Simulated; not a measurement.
Os16O3: geometry relaxation (part 3 of 5)

Os16O3 (slab, 19 atoms in the cell); DFT PBE+D3(BJ), scalar-relativistic, plane waves, PAW, no spin polarisation; cutoff 420 eV, 4×4×1 k-mesh, Gaussian smearing of 0.1 eV. The structure derives from an entry of the Crystallography Open Database. The input holds or restrains some coordinates. It belongs to a series of runs on one base structure; here: 1 O3 a cell, flat, over a bridge Os-Os site.

Geometry of the input (Å; fractional positions):
```
5.4699  0.0000  0.0000
-2.7350  4.7371  0.0000
0.0000  0.0000  24.4902
Os 0.3333  0.1667  0.3267
Os 0.3333  0.6667  0.3267
Os 0.8333  0.1667  0.3267
Os 0.8333  0.6667  0.3267
Os 0.1667  0.3333  0.4150
Os 0.1667  0.8333  0.4150
Os 0.6667  0.3333  0.4150
Os 0.6667  0.8333  0.4150
Os 0.3333  0.1667  0.5040
Os 0.3333  0.6667  0.5040
Os 0.8333  0.1667  0.5040
Os 0.8333  0.6667  0.5040
Os 0.1667  0.3333  0.5898
Os 0.1667  0.8333  0.5898
Os 0.6667  0.3333  0.5898
Os 0.6667  0.8333  0.5898
O  0.4167  0.8333  0.7082
O  0.6473  1.0967  0.7082
O  0.8864  1.1265  0.7082
```

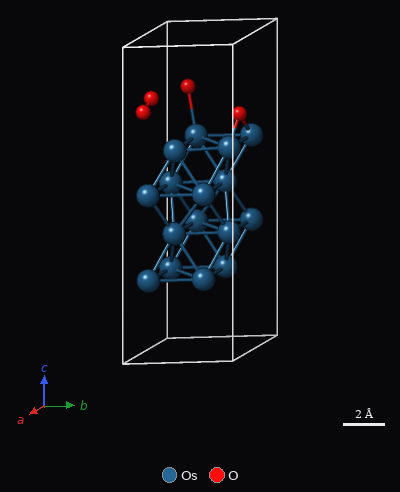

The geometry at step 9 of the log (ball-and-stick view of the cell of the calculation, with the vacuum cut short, seen slightly off an axis).

## Output, continued
```
--- Relaxed structure (33 steps of the walk, 31 accepted, 0 SCFs on fresh bases) ---
  F+E_penalty+E_count = -183852.54608547 eV   max|allowed force component| = 2.404e-2 eV/Å
  atoms:
    - { symbol: Os, position: [0.3333333332999999, 0.16666666669999997, 0.32666063059999995] }
    - { symbol: Os, position: [0.3333333332999999, 0.6666666666999999, 0.32666063059999995] }
    - { symbol: Os, position: [0.8333333333, 0.16666666669999997, 0.32666063059999995] }
    - { symbol: Os, position: [0.8333333332999999, 0.6666666666999999, 0.32666063059999995] }
    - { symbol: Os, position: [0.1666666667, 0.3333333332999999, 0.41499849099999997] }
    - { symbol: Os, position: [0.16666666669999997, 0.8333333332999999, 0.41499849099999997] }
    - { symbol: Os, position: [0.6666666666999999, 0.3333333332999999, 0.41499849099999997] }
    - { symbol: Os, position: [0.6666666666999999, 0.8333333332999999, 0.41499849099999997] }
    - { symbol: Os, position: [0.33701770959735483, 0.1682773200934937, 0.5037844934681897] }
    - { symbol: Os, position: [0.33339672594136827, 0.6664790779274921, 0.5027587767360086] }
    - { symbol: Os, position: [0.8315927598721157, 0.16830393425958856, 0.5037962832281628] }
    - { symbol: Os, position: [0.8315988951725134, 0.6628779845277175, 0.5037767824427997] }
    - { symbol: Os, position: [0.15738882786087208, 0.3140146981653804, 0.5908831118089363] }
    - { symbol: Os, position: [0.15728292393234528, 0.8424430542831306, 0.5908661869219332] }
    - { symbol: Os, position: [0.6668225280767024, 0.33292527546385065, 0.5993195984897925] }
    - { symbol: Os, position: [0.685737180115721, 0.8423632331412385, 0.590875513917073] }
    - { symbol: O, position: [0.3334379921779433, 0.6663373480857667, 0.6393207599062822] }
    - { symbol: O, position: [0.6672826495974523, 1.3320073638382952, 0.6694546145028878] }
    - { symbol: O, position: [1.0000442472052689, 0.9997010112478094, 0.6504314462650095] }
```

## Trajectory as extended XYZ (Å, eV, eV/Å), 25 of the 33 frames kept, from step=1 to step=33
```
19
Lattice="5.4699 0.0000 0.0000 -2.7350 4.7371 0.0000 0.0000 0.0000 24.4902" Properties=species:S:1:pos:R:3:forces:R:3 step=1 energy=-183844.53269
Os    1.3675    0.7895    8.0000   -0.0048  -0.0020   0.7021
Os    0.0000    3.1581    8.0000   -0.0032  -0.0001   0.6803
Os    4.1024    0.7895    8.0000    0.0081   0.0101   0.7230
Os    2.7350    3.1581    8.0000    0.0006  -0.0039   0.7086
Os    0.0000    1.5790   10.1634    0.0294   0.0078  -0.6642
Os   -1.3675    3.9476   10.1634    0.0208   0.0186  -0.6598
Os    2.7350    1.5790   10.1634    0.0333  -0.0361  -0.6771
Os    1.3675    3.9476   10.1634    0.0068   0.0329  -0.7122
Os    1.3675    0.7895   12.3425   -0.0189   0.0478   0.1447
Os    0.0000    3.1581   12.3425   -0.0008   0.0221   0.1447
Os    4.1024    0.7895   12.3425   -0.0268  -0.0008   0.0372
Os    2.7350    3.1581   12.3425   -0.0361  -0.0523   0.3130
Os    0.0000    1.5790   14.4450   -0.0629  -0.0749   0.1077
Os   -1.3675    3.9476   14.4450    0.1100  -0.0747   0.0832
Os    2.7350    1.5790   14.4450   -0.1314   0.1973  -0.3881
Os    1.3675    3.9476   14.4450    0.0798  -0.2308  -0.1204
O     0.0000    3.9476   17.3450    0.8277   0.4456  -0.6683
O     0.5410    5.1954   17.3450   -3.0015   0.1246   0.5906
O     1.7674    5.3363   17.3450    2.1663  -0.4279  -0.3438
19
Lattice="5.4699 0.0000 0.0000 -2.7350 4.7371 0.0000 0.0000 0.0000 24.4902" Properties=species:S:1:pos:R:3:forces:R:3 step=2 energy=-183844.86881
Os    1.3675    0.7895    8.0000   -0.0024  -0.0022   0.7039
Os    0.0000    3.1581    8.0000    0.0030  -0.0056   0.6708
Os    4.1024    0.7895    8.0000   -0.0025   0.0000   0.6833
Os    2.7350    3.1581    8.0000    0.0067   0.0120   0.7640
Os    0.0000    1.5790   10.1634    0.0359   0.0277  -0.5270
Os   -1.3675    3.9476   10.1634    0.0036  -0.0037  -0.5562
Os    2.7350    1.5790   10.1634   -0.0107  -0.0252  -0.6439
Os    1.3675    3.9476   10.1634   -0.0217  -0.0142  -0.6114
Os    1.3605    0.7887   12.3529   -0.0996  -0.0393  -0.1002
Os   -0.0026    3.1552   12.3553   -0.0288  -0.1004   0.0360
Os    4.0996    0.7857   12.3446    0.0951  -0.0071  -0.0231
Os    2.7342    3.1560   12.3590    0.1033   0.0362  -0.1409
Os   -0.0106    1.5640   14.4596   -0.2028  -0.0827   0.0242
Os   -1.3564    3.9391   14.4594    0.1703   0.0316   0.0970
Os    2.7236    1.5872   14.4156    0.0624   0.0241   0.1858
Os    1.3720    3.9269   14.4396   -0.2014   0.0824   0.5733
O     0.0113    3.9707   17.1517    0.1570   1.2315  -0.4896
O     0.5209    5.2227   17.5203   -0.1921  -1.5320  -0.3383
O     1.7737    5.3293   17.2358    0.1239   0.3675  -0.3093
19
Lattice="5.4699 0.0000 0.0000 -2.7350 4.7371 0.0000 0.0000 0.0000 24.4902" Properties=species:S:1:pos:R:3:forces:R:3 step=4 energy=-183845.39606
Os    1.3675    0.7895    8.0000   -0.0024   0.0021   0.7435
Os    0.0000    3.1581    8.0000    0.0100  -0.0077   0.6964
Os    4.1024    0.7895    8.0000    0.0066  -0.0160   0.6794
Os    2.7350    3.1581    8.0000   -0.0158   0.0359   0.7852
Os    0.0000    1.5790   10.1634   -0.0191   0.0423  -0.4006
Os   -1.3675    3.9476   10.1634    0.0006  -0.0555  -0.4423
Os    2.7350    1.5790   10.1634   -0.0047   0.0055  -0.5281
Os    1.3675    3.9476   10.1634   -0.0353  -0.0416  -0.4241
Os    1.3540    0.7875   12.3571   -0.0172   0.0003   0.0147
Os   -0.0052    3.1498   12.3725    0.0115  -0.0465   0.1701
Os    4.0963    0.7809   12.3567    0.0082   0.0020   0.0639
Os    2.7321    3.1612   12.3712    0.0290   0.0145   0.1319
Os   -0.0320    1.5580   14.4710   -0.2710  -0.0657   0.0069
Os   -1.3557    3.9484   14.4771    0.1302   0.1360   0.0481
Os    2.7185    1.5927   14.4365    0.1061  -0.0016  -0.2411
Os    1.3493    3.9323   14.4960   -0.4292   0.0093   0.3370
O     0.0318    4.0174   16.7638    0.2948   0.1353  -1.0594
O     0.5730    5.1324   17.4585    0.0263  -0.3731  -0.4018
O     1.7876    5.3781   17.0583    0.1724   0.2253  -0.1788
19
Lattice="5.4699 0.0000 0.0000 -2.7350 4.7371 0.0000 0.0000 0.0000 24.4902" Properties=species:S:1:pos:R:3:forces:R:3 step=5 energy=-183845.71294
Os    1.3675    0.7895    8.0000   -0.0190   0.0022   0.7642
Os    0.0000    3.1581    8.0000    0.0101  -0.0042   0.6971
Os    4.1024    0.7895    8.0000    0.0196  -0.0272   0.6898
Os    2.7350    3.1581    8.0000   -0.0238   0.0533   0.7899
Os    0.0000    1.5790   10.1634   -0.0396   0.0419  -0.3498
Os   -1.3675    3.9476   10.1634   -0.0178  -0.0824  -0.3866
Os    2.7350    1.5790   10.1634   -0.0171   0.0187  -0.4822
Os    1.3675    3.9476   10.1634   -0.0403  -0.0590  -0.3615
Os    1.3495    0.7876   12.3581    0.0113   0.0248   0.0637
Os   -0.0083    3.1475   12.3808    0.0729   0.0022   0.1314
Os    4.0930    0.7787   12.3611    0.0012  -0.0384   0.0697
Os    2.7292    3.1647   12.3771   -0.0033   0.0177   0.1330
Os   -0.0464    1.5548   14.4753   -0.3095  -0.0945   0.0981
Os   -1.3587    3.9548   14.4837    0.1158   0.1271   0.0601
Os    2.7145    1.5954   14.4401    0.0815   0.0091  -0.3571
Os    1.3321    3.9341   14.5205   -0.5639  -0.0357   0.2478
O     0.0745    4.0189   16.5777    0.3172  -0.3129  -1.5261
O     0.5879    5.1085   17.3806    0.5230   0.2064  -0.2218
O     1.8117    5.3986   17.0012   -0.1173   0.1519  -0.0584
19
Lattice="5.4699 0.0000 0.0000 -2.7350 4.7371 0.0000 0.0000 0.0000 24.4902" Properties=species:S:1:pos:R:3:forces:R:3 step=6 energy=-183846.09966
Os    1.3675    0.7895    8.0000   -0.0457   0.0025   0.7950
Os    0.0000    3.1581    8.0000    0.0061  -0.0040   0.6892
Os    4.1024    0.7895    8.0000    0.0358  -0.0360   0.7082
Os    2.7350    3.1581    8.0000   -0.0266   0.0704   0.7942
Os    0.0000    1.5790   10.1634   -0.0506   0.0342  -0.3121
Os   -1.3675    3.9476   10.1634   -0.0408  -0.1082  -0.3326
Os    2.7350    1.5790   10.1634   -0.0325   0.0236  -0.4568
Os    1.3675    3.9476   10.1634   -0.0422  -0.0787  -0.3110
Os    1.3444    0.7876   12.3591    0.0139   0.0344   0.0677
Os   -0.0113    3.1446   12.3884    0.1101   0.0231   0.0256
Os    4.0895    0.7756   12.3643    0.0224  -0.0837   0.0485
Os    2.7261    3.1682   12.3819   -0.0131   0.0285  -0.0105
Os   -0.0643    1.5490   14.4809   -0.3369  -0.1318   0.1958
Os   -1.3624    3.9604   14.4891    0.1443   0.0750   0.1278
Os    2.7093    1.5978   14.4374    0.0219   0.0076  -0.3477
Os    1.3112    3.9328   14.5396   -0.5381  -0.0234   0.0654
O     0.1219    4.0116   16.3892    0.0706  -0.7197  -1.8235
O     0.6103    5.1058   17.3097    1.1016   0.7881  -0.0486
O     1.8371    5.4202   16.9514   -0.3997   0.0987   0.1268
19
Lattice="5.4699 0.0000 0.0000 -2.7350 4.7371 0.0000 0.0000 0.0000 24.4902" Properties=species:S:1:pos:R:3:forces:R:3 step=8 energy=-183847.05804
Os    1.3675    0.7895    8.0000   -0.0812   0.0246   0.8528
Os    0.0000    3.1581    8.0000    0.0042  -0.0264   0.6358
Os    4.1024    0.7895    8.0000    0.0595  -0.0436   0.7577
Os    2.7350    3.1581    8.0000   -0.0177   0.0776   0.7902
Os    0.0000    1.5790   10.1634   -0.0331  -0.0197  -0.3648
Os   -1.3675    3.9476   10.1634   -0.0675  -0.1189  -0.3086
Os    2.7350    1.5790   10.1634   -0.0844  -0.0573  -0.5919
Os    1.3675    3.9476   10.1634   -0.0653  -0.1516  -0.3243
Os    1.3329    0.7842   12.3576   -0.0689  -0.0081  -0.1316
Os   -0.0161    3.1300   12.3839   -0.1316  -0.0918  -0.5725
Os    4.0875    0.7629   12.3577    0.0787  -0.0634  -0.1125
Os    2.7272    3.1688   12.3662   -0.0164  -0.0100  -0.6288
Os   -0.1142    1.5207   14.4980   -0.0751  -0.2505   0.1464
Os   -1.3614    3.9575   14.4921   -0.0485  -0.0159   0.1785
Os    2.6928    1.5953   14.4057   -0.1825  -0.0886   0.1857
Os    1.2795    3.9122   14.5114    1.1404   0.2365  -0.7230
O     0.1435    3.9393   16.0100   -1.2507  -0.5999   0.1788
O     0.7305    5.2794   17.2295   -0.0003   1.0213   0.3901
O     1.9106    5.4778   16.8711    0.8400   0.1855  -0.3550
19
Lattice="5.4699 0.0000 0.0000 -2.7350 4.7371 0.0000 0.0000 0.0000 24.4902" Properties=species:S:1:pos:R:3:forces:R:3 step=9 energy=-183847.38444
Os    1.3675    0.7895    8.0000   -0.0692   0.0462   0.8400
Os    0.0000    3.1581    8.0000    0.0281  -0.0280   0.5941
Os    4.1024    0.7895    8.0000    0.0505  -0.0430   0.7537
Os    2.7350    3.1581    8.0000   -0.0284   0.0596   0.7518
Os    0.0000    1.5790   10.1634   -0.0500  -0.0609  -0.5409
Os   -1.3675    3.9476   10.1634   -0.0676  -0.1167  -0.4591
Os    2.7350    1.5790   10.1634   -0.1020  -0.1309  -0.7894
Os    1.3675    3.9476   10.1634   -0.0910  -0.1786  -0.4560
Os    1.3288    0.7802   12.3477   -0.0296  -0.0167  -0.0336
Os   -0.0195    3.1228   12.3614   -0.1009  -0.0217  -0.4062
Os    4.0890    0.7570   12.3465    0.0095  -0.0345  -0.0984
Os    2.7280    3.1623   12.3381   -0.0327  -0.0043  -0.4479
Os   -0.1220    1.5115   14.4924    0.0444  -0.3286   0.3610
Os   -1.3613    3.9516   14.4803   -0.2832   0.0769   0.0214
Os    2.6853    1.5904   14.3931   -0.1332  -0.1340   0.2799
Os    1.2921    3.9122   14.4857    1.3320   0.2194  -0.7279
O     0.1051    3.9358   15.9220   -1.0617  -0.2191   1.0824
O     0.8186    5.4482   17.1885    0.4737   0.8608  -0.2669
O     2.0191    5.5384   16.7832    0.1112   0.0541  -0.4567
19
Lattice="5.4699 0.0000 0.0000 -2.7350 4.7371 0.0000 0.0000 0.0000 24.4902" Properties=species:S:1:pos:R:3:forces:R:3 step=10 energy=-183847.72385
Os    1.3675    0.7895    8.0000   -0.0523   0.0627   0.8062
Os    0.0000    3.1581    8.0000    0.0424  -0.0234   0.5741
Os    4.1024    0.7895    8.0000    0.0314  -0.0295   0.7313
Os    2.7350    3.1581    8.0000   -0.0314   0.0325   0.7197
Os    0.0000    1.5790   10.1634   -0.0660  -0.1066  -0.6482
Os   -1.3675    3.9476   10.1634   -0.0702  -0.1038  -0.6000
Os    2.7350    1.5790   10.1634   -0.1194  -0.2122  -0.9139
Os    1.3675    3.9476   10.1634   -0.1158  -0.1798  -0.5746
Os    1.3268    0.7763   12.3429    0.0259   0.0011   0.1104
Os   -0.0222    3.1184   12.3443   -0.0112   0.0800  -0.0723
Os    4.0901    0.7536   12.3403   -0.0479   0.0028  -0.0086
Os    2.7275    3.1543   12.3156   -0.0416   0.0067  -0.0158
Os   -0.1188    1.5039   14.4949    0.1124  -0.3000   0.4951
Os   -1.3665    3.9458   14.4713    0.0122   0.1378   0.2152
Os    2.6819    1.5810   14.3947   -0.0070  -0.1807   0.2277
Os    1.3149    3.9141   14.4667    0.3223   0.0548   0.1319
O     0.0610    3.9461   15.9381   -0.3982  -0.1682  -0.0417
O     0.8919    5.6036   17.0962    0.3093   0.7618  -0.4714
O     2.0999    5.5818   16.6748    0.1055   0.1637  -0.6639
19
Lattice="5.4699 0.0000 0.0000 -2.7350 4.7371 0.0000 0.0000 0.0000 24.4902" Properties=species:S:1:pos:R:3:forces:R:3 step=12 energy=-183848.32585
Os    1.3675    0.7895    8.0000    0.0171   0.0732   0.8691
Os    0.0000    3.1581    8.0000    0.0247   0.0071   0.5922
Os    4.1024    0.7895    8.0000   -0.0325   0.0357   0.7630
Os    2.7350    3.1581    8.0000    0.0085  -0.0375   0.7653
Os    0.0000    1.5790   10.1634   -0.0847  -0.1425  -0.5279
Os   -1.3675    3.9476   10.1634   -0.0690  -0.0892  -0.6144
Os    2.7350    1.5790   10.1634   -0.1267  -0.2915  -0.9459
Os    1.3675    3.9476   10.1634   -0.1321  -0.1841  -0.4154
Os    1.3318    0.7711   12.3590    0.1105  -0.0068   0.0595
Os   -0.0200    3.1148   12.3428    0.0998   0.1094   0.1056
Os    4.0969    0.7473   12.3521   -0.0533   0.0243  -0.0470
Os    2.7298    3.1427   12.3097   -0.0378  -0.0598   0.3072
Os   -0.1010    1.4735   14.5384    0.3828  -0.0373  -0.2676
Os   -1.3650    3.9363   14.4909   -0.1434   0.2049  -0.0525
Os    2.6930    1.5563   14.4309    0.2386   0.0062   0.2288
Os    1.3514    3.9039   14.4847   -0.1445  -0.1812   0.0613
O    -0.0114    3.9198   15.9187   -0.0066  -0.2576  -0.0422
O     0.9482    5.9076   16.8624   -0.1371   0.5442  -0.8519
O     2.1765    5.6776   16.4338    0.0910   0.2815   0.0106
19
Lattice="5.4699 0.0000 0.0000 -2.7350 4.7371 0.0000 0.0000 0.0000 24.4902" Properties=species:S:1:pos:R:3:forces:R:3 step=13 energy=-183848.59372
Os    1.3675    0.7895    8.0000    0.0391   0.0621   0.8844
Os    0.0000    3.1581    8.0000   -0.0141   0.0299   0.6240
Os    4.1024    0.7895    8.0000   -0.0513   0.0418   0.7407
Os    2.7350    3.1581    8.0000    0.0481  -0.0493   0.7625
Os    0.0000    1.5790   10.1634   -0.0425  -0.1314  -0.4754
Os   -1.3675    3.9476   10.1634   -0.0692  -0.0920  -0.6174
Os    2.7350    1.5790   10.1634   -0.0960  -0.2423  -0.9213
Os    1.3675    3.9476   10.1634   -0.0758  -0.2020  -0.3280
Os    1.3482    0.7724   12.3622    0.1168  -0.0115  -0.0413
Os   -0.0107    3.1205   12.3435    0.1103   0.0353   0.0858
Os    4.1053    0.7485   12.3522    0.0026   0.0187   0.0009
Os    2.7346    3.1393   12.3213   -0.0254  -0.0469   0.1735
Os   -0.0645    1.4699   14.5275    0.3822   0.1099  -0.5310
Os   -1.3624    3.9430   14.4921   -0.0513   0.2152   0.0582
Os    2.7231    1.5530   14.4509    0.2883   0.0459   0.3403
Os    1.3614    3.8957   14.4897   -0.1751  -0.1442  -0.0204
O    -0.0227    3.8807   15.9212   -0.0158  -0.3439  -0.1575
O     0.9064    6.0204   16.7089   -0.3901   0.4713  -0.8784
O     2.1805    5.7575   16.3852    0.0184   0.2338   0.2995
19
Lattice="5.4699 0.0000 0.0000 -2.7350 4.7371 0.0000 0.0000 0.0000 24.4902" Properties=species:S:1:pos:R:3:forces:R:3 step=14 energy=-183848.89875
Os    1.3675    0.7895    8.0000    0.0547   0.0434   0.8723
Os    0.0000    3.1581    8.0000   -0.0497   0.0469   0.6653
Os    4.1024    0.7895    8.0000   -0.0634   0.0335   0.7157
Os    2.7350    3.1581    8.0000    0.0798  -0.0335   0.7519
Os    0.0000    1.5790   10.1634    0.0116  -0.1324  -0.4390
Os   -1.3675    3.9476   10.1634   -0.0549  -0.1003  -0.6234
Os    2.7350    1.5790   10.1634   -0.0441  -0.1910  -0.8739
Os    1.3675    3.9476   10.1634   -0.0159  -0.2096  -0.2818
Os    1.3696    0.7747   12.3609    0.1222  -0.0320  -0.2095
Os    0.0005    3.1259   12.3441    0.0820  -0.0092   0.0446
Os    4.1149    0.7515   12.3518    0.0144   0.0363  -0.0030
Os    2.7404    3.1372   12.3333   -0.0009   0.0140   0.0259
Os   -0.0223    1.4757   14.5022    0.1272   0.0818  -0.1897
Os   -1.3601    3.9594   14.4931   -0.0746   0.2655   0.1000
Os    2.7601    1.5575   14.4761    0.3198   0.0747   0.4749
Os    1.3657    3.8901   14.4874    0.0409  -0.0315  -0.0504
O    -0.0285    3.8151   15.9126   -0.0519  -0.4127  -0.2048
O     0.8331    6.1119   16.5531   -0.3599   0.3893  -0.9060
O     2.1590    5.8328   16.3694   -0.1417   0.1676   0.1311
19
Lattice="5.4699 0.0000 0.0000 -2.7350 4.7371 0.0000 0.0000 0.0000 24.4902" Properties=species:S:1:pos:R:3:forces:R:3 step=16 energy=-183849.37192
Os    1.3675    0.7895    8.0000    0.1674   0.0494   0.7739
Os    0.0000    3.1581    8.0000   -0.0534   0.0111   0.6949
Os    4.1024    0.7895    8.0000   -0.1445   0.0743   0.7150
Os    2.7350    3.1581    8.0000    0.0736  -0.0623   0.8545
Os    0.0000    1.5790   10.1634    0.0630   0.0015  -0.4762
Os   -1.3675    3.9476   10.1634    0.0873  -0.0817  -0.8813
Os    2.7350    1.5790   10.1634    0.0738  -0.0628  -1.1914
Os    1.3675    3.9476   10.1634    0.0087  -0.1303  -0.4790
Os    1.3989    0.7974   12.3239   -0.0760   0.0678   0.0692
Os    0.0158    3.1502   12.3411   -0.0153   0.0766  -0.0671
Os    4.1259    0.7805   12.3395    0.1009   0.0487   0.0718
Os    2.7515    3.1606   12.3260   -0.0200   0.1825   0.2043
Os    0.0140    1.5157   14.4871   -0.2035   0.0541   0.6708
Os   -1.3761    4.0453   14.4704   -0.5355   0.2130  -0.2686
Os    2.8072    1.6096   14.4937   -0.0771  -0.0461  -0.2861
Os    1.4015    3.9216   14.4579    0.5474   0.7843  -0.0039
O    -0.0460    3.5553   15.8027    0.2774  -0.6952  -0.7535
O     0.7053    6.2976   16.3521   -0.0048  -0.1103   0.2555
O     2.0639    5.8805   16.3570   -0.2742  -0.3724   0.0977
```

Time and hardware: the PBE+D3(BJ) relaxation behind this (19 atoms in its input) took 5.2 min of wall time on 4 threads of AMD EPYC 9R45 (Zen 5), with a peak memory of 2.6 GiB. The command was `dft run input.yaml --threads 4 --pin off --max-ram 10240MiB --backend cpu --events-out ev --progress --plain --runs-dir out`. The host was shared with other jobs. The program was a development build.
